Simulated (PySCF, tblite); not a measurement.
# ethyl formate (C3H6O2): a rotation path, then NMR shifts and spin-spin couplings on frames, part 3 of 3

tblite 0.8.0 and PySCF 2.14.0. Atoms count from 0. Earlier steps stand in the parts before.

**10. Spin-spin couplings: image 6, B3LYP/pcJ-1**

The job: settings as JSON, then the geometry in Å.

```
{"job": {"kind": "j", "xc": "B3LYP", "basis": "pcJ-1"}, "charge": 0, "multiplicity": 1}
C     -1.186800    -0.112000    -0.452300
C     -0.388300     0.043400     0.832400
O      0.995900    -0.330500     0.726600
C      1.745100     0.049700    -0.287900
O      1.452600     0.712800    -1.238000
H     -0.817500     0.567700    -1.214600
H     -2.229700     0.115900    -0.250400
H     -1.111100    -1.131200    -0.823700
H     -0.443400     1.075700     1.195300
H     -0.769300    -0.625500     1.609400
H      2.757800    -0.363500    -0.122800
```

With the program's defaults for keys left out, this is: B3LYP/pcJ-1 indirect spin-spin coupling, non-relativistic, gas phase.

Standard output:

```text
coarse grid: 9152 points
cycle   1  E = -268.1755508750  dE =  6.746e-01  |g| = 9.309e-01  |ddm| = 2.534e+00
cycle   2  E = -267.7599028105  dE =  4.156e-01  |g| = 1.759e+00  |ddm| = 1.611e+00
cycle   3  E = -268.3111598443  dE = -5.513e-01  |g| = 3.288e-01  |ddm| = 1.237e+00
cycle   4  E = -268.3293813552  dE = -1.822e-02  |g| = 1.082e-01  |ddm| = 2.378e-01
cycle   5  E = -268.3311435470  dE = -1.762e-03  |g| = 2.601e-02  |ddm| = 5.714e-02
cycle   6  E = -268.3312794454  dE = -1.359e-04  |g| = 6.729e-03  |ddm| = 1.783e-02
cycle   7  E = -268.3312888273  dE = -9.382e-06  |g| = 1.106e-03  |ddm| = 4.707e-03
final grid: 88272 points
cycle   8  E = -268.3915807136  dE = -1.334e-04  |g| = 6.836e-03  |ddm| = 1.505e-02
cycle   9  E = -268.3915714641  dE =  9.250e-06  |g| = 9.487e-03  |ddm| = 8.816e-03
cycle  10  E = -268.3915885302  dE = -1.707e-05  |g| = 1.881e-03  |ddm| = 5.779e-03
cycle  11  E = -268.3915889939  dE = -4.637e-07  |g| = 9.350e-04  |ddm| = 1.455e-03
cycle  12  E = -268.3915891402  dE = -1.462e-07  |g| = 2.568e-04  |ddm| = 5.735e-04
cycle  13  E = -268.3915891522  dE = -1.197e-08  |g| = 2.122e-05  |ddm| = 1.532e-04
cycle  14  E = -268.3915891522  dE = -7.662e-11  |g| = 8.587e-06  |ddm| = 2.010e-05
converged SCF energy = -268.3915891522

Indirect spin-spin couplings (Hz)
  i      j    bonds     total        FC       PSO       DSO        SD
  0 C    1 C    1     34.697    35.193    -0.696     0.200         -
  0 C    2 O    2      0.210     0.137     0.068     0.005         -
  0 C    3 C    3      1.244     1.307    -0.060    -0.003         -
  0 C    4 O    4     -2.356    -2.443     0.102    -0.015         -
  0 C    5 H    1    142.535   141.014     0.803     0.718         -
  0 C    6 H    1    129.289   127.364     1.288     0.636         -
  0 C    7 H    1    133.104   131.256     1.161     0.687         -
  0 C    8 H    2     -1.525    -1.465     0.129    -0.190         -
  0 C    9 H    2     -2.917    -2.814     0.110    -0.212         -
  1 C    2 O    1     23.406    24.880    -1.342    -0.132         -
  1 C    3 C    2     -3.699    -3.356    -0.292    -0.052         -
  1 C    4 O    3     -0.362    -0.604     0.229     0.013         -
  1 C    5 H    2     -6.803    -6.641    -0.071    -0.091         -
  1 C    6 H    2      1.907     1.860     0.157    -0.109         -
  1 C    7 H    2     -6.132    -6.030     0.022    -0.124         -
  1 C    8 H    1    151.287   150.419    -0.067     0.935         -
  1 C    9 H    1    154.559   153.728    -0.076     0.907         -
  1 C   10 H    3      7.562     7.679     0.513    -0.629         -
  2 O    3 C    1     38.583    31.191     7.543    -0.151         -
  2 O    5 H    3     -0.507    -0.493    -0.075     0.061         -
  2 O    6 H    3     -4.304    -4.413    -0.141     0.250         -
  2 O    7 H    3     -1.299    -1.130    -0.163    -0.006         -
  2 O    8 H    2     -3.267    -2.731    -0.609     0.072         -
  2 O    9 H    2    -13.361   -12.893    -0.464    -0.003         -
  2 O   10 H    2    -47.629   -48.380     0.659     0.093         -
  3 C    4 O    1     29.810    16.270    13.625    -0.085         -
  3 C    5 H    4     -0.322    -0.036    -0.331     0.045         -
  3 C    6 H    4     -0.544    -0.437     0.291    -0.398         -
  3 C    7 H    4     -0.193    -0.121    -0.064    -0.008         -
  3 C    8 H    3      0.580     0.758     0.014    -0.192         -
  3 C    9 H    3      9.474     9.553     0.515    -0.594         -
  3 C   10 H    1    223.920   223.429    -0.779     1.271         -
  4 O    6 H    5     -0.486    -0.529    -0.107     0.149         -
  4 O    7 H    5      0.210     0.217    -0.024     0.017         -
  4 O    9 H    4      0.276     0.073    -0.072     0.274         -
  4 O   10 H    2     -9.845   -11.471     1.212     0.414         -
  5 H    6 H    2    -14.889   -15.009     2.713    -2.593         -
  5 H    7 H    2    -13.098   -13.219     2.516    -2.395         -
  5 H    8 H    3      5.425     5.542     0.164    -0.281         -
  5 H    9 H    3     16.009    16.152     2.687    -2.830         -
  6 H    7 H    2    -14.282   -14.391     2.822    -2.713         -
  6 H    8 H    3      2.033     2.111     0.411    -0.489         -
  6 H    9 H    3      3.123     3.222     0.379    -0.478         -
  6 H   10 H    5      1.584     1.703     1.663    -1.783         -
  7 H    8 H    3     14.869    14.998     2.739    -2.868         -
  7 H    9 H    3      4.568     4.678     0.399    -0.509         -
  8 H    9 H    2    -12.067   -12.102     2.282    -2.247         -
  8 H   10 H    4     -1.286    -1.123     1.765    -1.927         -
  9 H   10 H    4     -0.173    -0.078     1.851    -1.946         -
```

It took 14 s on 1 thread of Intel Xeon Platinum 8488C, shared host; peak memory 0.79 GiB.

In short: J(C3,H10) 223.9 Hz, J(C1,H8) 152.9 Hz, J(C0,H5) 135.0 Hz (means over like pairs).

**11. NMR shieldings: image 8, PBE0/pcSseg-1**

The job: settings as JSON, then the geometry in Å.

```
{"job": {"kind": "nmr", "xc": "PBE0", "basis": "pcSseg-1", "pop": false}, "charge": 0, "multiplicity": 1}
C     -1.286500    -0.222100    -0.454600
C     -0.354900     0.027800     0.722100
O      0.932100    -0.564500     0.499200
C      1.810900     0.144700    -0.182400
O      1.663600     1.244800    -0.625700
H     -0.898300     0.262100    -1.347300
H     -2.268800     0.184500    -0.232900
H     -1.377300    -1.289100    -0.642300
H     -0.223500     1.102600     0.883100
H     -0.731500    -0.443500     1.631900
H      2.739600    -0.444600    -0.277100
```

Method: GIAO PBE0/pcSseg-1 NMR shielding, non-relativistic, gas phase.

Standard output:

```text
coarse grid: 9152 points
cycle   1  E = -267.8688449821  dE =  7.145e-01  |g| = 8.438e-01  |ddm| = 2.759e+00
cycle   2  E = -267.5751948791  dE =  2.937e-01  |g| = 1.513e+00  |ddm| = 1.362e+00
cycle   3  E = -267.9897990873  dE = -4.146e-01  |g| = 2.554e-01  |ddm| = 9.997e-01
cycle   4  E = -268.0011473964  dE = -1.135e-02  |g| = 7.794e-02  |ddm| = 1.874e-01
cycle   5  E = -268.0021138467  dE = -9.665e-04  |g| = 1.730e-02  |ddm| = 4.243e-02
cycle   6  E = -268.0021759588  dE = -6.211e-05  |g| = 4.572e-03  |ddm| = 1.257e-02
cycle   7  E = -268.0021803720  dE = -4.413e-06  |g| = 8.446e-04  |ddm| = 3.226e-03
final grid: 88272 points
cycle   8  E = -268.0530772472  dE = -1.123e-05  |g| = 1.278e-02  |ddm| = 1.757e-02
cycle   9  E = -268.0530411548  dE =  3.609e-05  |g| = 1.917e-02  |ddm| = 1.645e-02
cycle  10  E = -268.0531061432  dE = -6.499e-05  |g| = 2.151e-03  |ddm| = 1.024e-02
cycle  11  E = -268.0531069925  dE = -8.493e-07  |g| = 3.494e-04  |ddm| = 1.275e-03
cycle  12  E = -268.0531070118  dE = -1.933e-08  |g| = 1.286e-04  |ddm| = 2.771e-04
cycle  13  E = -268.0531070154  dE = -3.545e-09  |g| = 1.543e-05  |ddm| = 9.384e-05
cycle  14  E = -268.0531070154  dE = -4.724e-11  |g| = 5.254e-06  |ddm| = 1.510e-05
converged SCF energy = -268.0531070154

GIAO shielding tensors (ppm)
atom      isotropic    diamagn.    paramagn.     s11        s22        s33       span
  0 C      170.120     249.317     -79.197    150.471    173.770    186.119     35.647
  1 C      124.812     247.146    -122.334     83.432    124.674    166.329     82.897
  2 O      115.275     399.536    -284.261    -60.518    174.628    231.715    292.232
  3 C       21.292     247.313    -226.020    -81.413     68.266     77.024    158.437
  4 O     -101.569     402.051    -503.619   -390.224   -222.493    308.012    698.236
  5 H       29.979      31.171      -1.193     25.499     29.698     34.738      9.239
  6 H       30.791      29.607       1.183     26.964     27.712     37.696     10.732
  7 H       30.404      30.250       0.154     26.664     28.363     36.185      9.521
  8 H       26.592      31.361      -4.769     23.152     26.617     30.006      6.854
  9 H       27.859      30.057      -2.198     22.867     27.763     32.948     10.080
 10 H       23.617      26.663      -3.046     19.119     23.699     28.032      8.913
```

Run time: 6.2 s. Hardware: 1 thread of Intel Xeon Platinum 8488C, shared host; peak memory 0.56 GiB.

In short: δ C3 165.6, C1 62.1, C0 16.8, O4 437.6, H10 8.10, H8 5.12 ppm.

**12. J couplings: image 8, B3LYP/pcJ-1**

The job, as its differences from that of step 11:

```diff
@@ -1,2 +1,2 @@
-{"job": {"kind": "nmr", "xc": "PBE0", "basis": "pcSseg-1", "pop": false}, "charge": 0, "multiplicity": 1}
+{"job": {"kind": "j", "xc": "B3LYP", "basis": "pcJ-1"}, "charge": 0, "multiplicity": 1}
 C     -1.286500    -0.222100    -0.454600
```

With the program's defaults for keys left out, this is: B3LYP/pcJ-1 indirect spin-spin coupling, non-relativistic, gas phase.

Standard output:

```text
coarse grid: 9152 points
cycle   1  E = -268.1813272487  dE =  6.737e-01  |g| = 9.302e-01  |ddm| = 2.539e+00
cycle   2  E = -267.7703059343  dE =  4.110e-01  |g| = 1.754e+00  |ddm| = 1.595e+00
cycle   3  E = -268.3176017184  dE = -5.473e-01  |g| = 3.216e-01  |ddm| = 1.216e+00
cycle   4  E = -268.3350749080  dE = -1.747e-02  |g| = 1.083e-01  |ddm| = 2.377e-01
cycle   5  E = -268.3368573047  dE = -1.782e-03  |g| = 2.522e-02  |ddm| = 5.721e-02
cycle   6  E = -268.3369862786  dE = -1.290e-04  |g| = 6.466e-03  |ddm| = 1.730e-02
cycle   7  E = -268.3369948320  dE = -8.553e-06  |g| = 1.172e-03  |ddm| = 4.418e-03
final grid: 88272 points
cycle   8  E = -268.3968290033  dE = -1.300e-04  |g| = 7.678e-03  |ddm| = 1.343e-02
cycle   9  E = -268.3968161964  dE =  1.281e-05  |g| = 1.102e-02  |ddm| = 1.012e-02
cycle  10  E = -268.3968389107  dE = -2.271e-05  |g| = 2.066e-03  |ddm| = 6.686e-03
cycle  11  E = -268.3968395252  dE = -6.145e-07  |g| = 9.067e-04  |ddm| = 1.531e-03
cycle  12  E = -268.3968396583  dE = -1.330e-07  |g| = 2.718e-04  |ddm| = 5.493e-04
cycle  13  E = -268.3968396720  dE = -1.370e-08  |g| = 1.850e-05  |ddm| = 1.600e-04
cycle  14  E = -268.3968396720  dE = -5.571e-11  |g| = 8.300e-06  |ddm| = 1.879e-05
converged SCF energy = -268.3968396720

Indirect spin-spin couplings (Hz)
  i      j    bonds     total        FC       PSO       DSO        SD
  0 C    1 C    1     36.555    37.036    -0.680     0.199         -
  0 C    2 O    2     -1.220    -1.347     0.130    -0.003         -
  0 C    3 C    3      0.233     0.253     0.006    -0.026         -
  0 C    5 H    1    136.898   135.192     1.032     0.674         -
  0 C    6 H    1    131.436   129.588     1.233     0.615         -
  0 C    7 H    1    134.375   132.591     1.136     0.648         -
  0 C    8 H    2     -2.027    -1.957     0.101    -0.171         -
  0 C    9 H    2     -1.741    -1.646     0.132    -0.228         -
  0 C   10 H    4     -0.317    -0.298     0.335    -0.354         -
  1 C    2 O    1     21.683    22.788    -0.972    -0.132         -
  1 C    3 C    2     -2.889    -2.586    -0.266    -0.037         -
  1 C    4 O    3     -1.797    -2.152     0.351     0.003         -
  1 C    5 H    2     -6.400    -6.300     0.003    -0.103         -
  1 C    6 H    2      1.826     1.782     0.157    -0.113         -
  1 C    7 H    2     -6.306    -6.212     0.039    -0.134         -
  1 C    8 H    1    151.852   150.995    -0.141     0.998         -
  1 C    9 H    1    154.697   153.816    -0.045     0.926         -
  1 C   10 H    3      5.528     5.626     0.543    -0.641         -
  2 O    3 C    1     37.932    30.316     7.766    -0.150         -
  2 O    5 H    3     -1.279    -1.204    -0.092     0.017         -
  2 O    6 H    3     -7.436    -7.542    -0.142     0.248         -
  2 O    7 H    3     -1.307    -1.173    -0.093    -0.040         -
  2 O    8 H    2     -1.732    -1.117    -0.704     0.089         -
  2 O    9 H    2    -13.936   -13.521    -0.434     0.018         -
  2 O   10 H    2    -45.212   -46.035     0.719     0.105         -
  3 C    4 O    1     29.274    15.766    13.592    -0.084         -
  3 C    5 H    4     -0.181    -0.090    -0.222     0.131         -
  3 C    6 H    4     -0.384    -0.309     0.296    -0.371         -
  3 C    7 H    4     -0.178    -0.159     0.166    -0.185         -
  3 C    8 H    3      4.191     4.586    -0.447     0.052         -
  3 C    9 H    3      7.841     7.935     0.484    -0.578         -
  3 C   10 H    1    225.622   225.154    -0.798     1.265         -
  4 O    5 H    5     -0.198    -0.134     0.084    -0.148         -
  4 O    8 H    4      0.196    -0.065     0.433    -0.171         -
  4 O   10 H    2     -9.721   -11.302     1.156     0.425         -
  5 H    6 H    2    -14.571   -14.673     2.780    -2.679         -
  5 H    7 H    2    -12.317   -12.424     2.688    -2.581         -
  5 H    8 H    3      5.481     5.577     0.123    -0.219         -
  5 H    9 H    3     14.976    15.113     2.751    -2.888         -
  5 H   10 H    5      0.238     0.353     0.911    -1.026         -
  6 H    7 H    2    -14.158   -14.254     2.881    -2.785         -
  6 H    8 H    3      2.045     2.118     0.378    -0.452         -
  6 H    9 H    3      2.432     2.529     0.441    -0.538         -
  6 H   10 H    5      1.163     1.271     1.563    -1.671         -
  7 H    8 H    3     14.483    14.605     2.717    -2.840         -
  7 H    9 H    3      4.777     4.883     0.450    -0.557         -
  8 H    9 H    2    -10.630   -10.683     2.286    -2.233         -
  8 H   10 H    4     -1.455    -1.228     1.947    -2.173         -
  9 H   10 H    4     -0.344    -0.239     1.947    -2.052         -
```

Wall time 14 s (1 thread of Intel Xeon Platinum 8488C, shared host); peak memory 0.79 GiB.

Key values: J(C3,H10) 225.6 Hz, J(C1,H8) 153.3 Hz, J(C0,H5) 134.2 Hz (means over like pairs).

**13. Comparing the runs: NMR shifts**

Shifts (ppm) of some atoms, chosen among heavy atoms and hydrogens apart, with basis size and wall time:

| frame | C3 | C1 | C0 | H7 | H5 | O4 | O2 | functions | time |
| --- | --- | --- | --- | --- | --- | --- | --- | --- | --- |
| image 0 | 165.7 | 62.1 | 16.8 | 1.75 | 1.31 | 437.9 | 220.8 | 115 | 9.3 s |
| image 2 | 165.8 | 68.4 | 17.3 | 3.48 | 1.31 | 449.9 | 208.9 | 115 | 6.3 s |
| image 4 | 164.7 | 71.4 | 19.5 | 2.61 | 2.64 | 434.2 | 196.9 | 115 | 6.3 s |
| image 6 | 165.8 | 68.5 | 17.0 | 1.32 | 3.52 | 449.2 | 207.9 | 115 | 6.2 s |
| image 8 | 165.6 | 62.1 | 16.8 | 1.31 | 1.74 | 437.6 | 220.8 | 115 | 6.2 s |

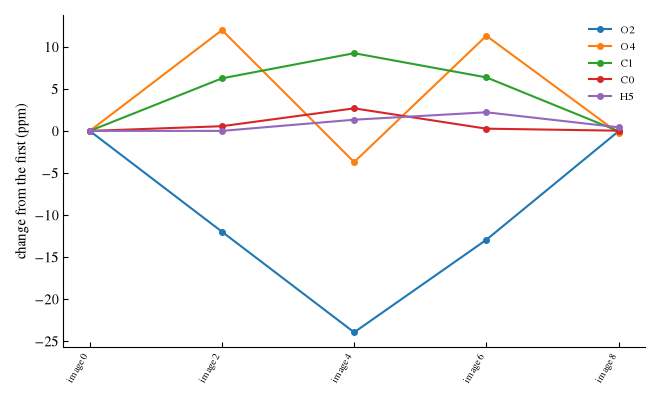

How five of the tabulated atoms move from run to run.

**14. Run by run: spin-spin couplings**

Couplings (Hz), each a mean over the pairs like the one named, with basis size and wall time:

| frame | C3–H10 | C1–H8 | C0–H5 | O2–H10 | O2–C3 | C0–C1 | C3–O4 | functions | time |
| --- | --- | --- | --- | --- | --- | --- | --- | --- | --- |
| image 0 | 225.6 | 153.3 | 134.2 | -45.2 | 37.9 | 36.6 | 29.3 | 195 | 14 s |
| image 2 | 223.9 | 153.0 | 135.0 | -47.5 | 38.5 | 34.7 | 29.9 | 195 | 14 s |
| image 4 | 223.9 | 153.1 | 136.2 | -50.1 | 39.1 | 33.7 | 30.1 | 195 | 14 s |
| image 6 | 223.9 | 152.9 | 135.0 | -47.6 | 38.6 | 34.7 | 29.8 | 195 | 14 s |
| image 8 | 225.6 | 153.3 | 134.2 | -45.2 | 37.9 | 36.6 | 29.3 | 195 | 14 s |

**15. What came out**

This closing draws on all 3 parts.

| quantity | value |
| --- | --- |
| barrier | 0.178 eV (4.1 kcal/mol) at image 4 |
| end to end (GFN2-xTB) | 0.000 eV |
| 13C shifts against TMS (PBE0/pcSseg-1, image 0) | 165.7, 62.1, 16.8 ppm |
| 1H shifts against TMS (PBE0/pcSseg-1, image 0) | 8.10, 5.11, 3.86, 1.75, 1.31, 0.93 ppm |
| 17O shifts against H2O (PBE0/pcSseg-1, image 0) | 437.9, 220.8 ppm |
| potential on the surface of density 0.002 e/bohr³, 1st and 99th percentile | -1.64 V and 1.04 V |
| largest coupling of the table (B3LYP/pcJ-1, image 0) | 1J(C,H) C3–H10, 225.6 Hz |
| range of the shift of O2 | 196.9 to 220.8 ppm |
| range of J(C3,H10), mean over like pairs | 223.9 to 225.6 Hz |

Along the band the dihedral turns by 170°, and the top (dihedral 0°) lies 4.1 kcal/mol above the start (GFN2-xTB, rough), so at room temperature this motion is fast. The top was not checked by a frequency run. Shifts at one fixed geometry are not the observed spectrum, which averages over the motion. In the first frame run (image 0): The widest tensor belongs to O4: span 698 ppm, with a paramagnetic part of -504 ppm. In the run at B3LYP/pcJ-1, the largest coupling of the table is C3–H10, 225.6 Hz, of which the Fermi-contact term gives 225.2 Hz. Across the 5 runs the shift of O2 moves most, between 196.9 (image 4) and 220.8 ppm (image 0). The coupling C3–H10, as a mean over pairs of its kind, runs from 223.9 Hz (image 2) to 225.6 Hz (image 0).
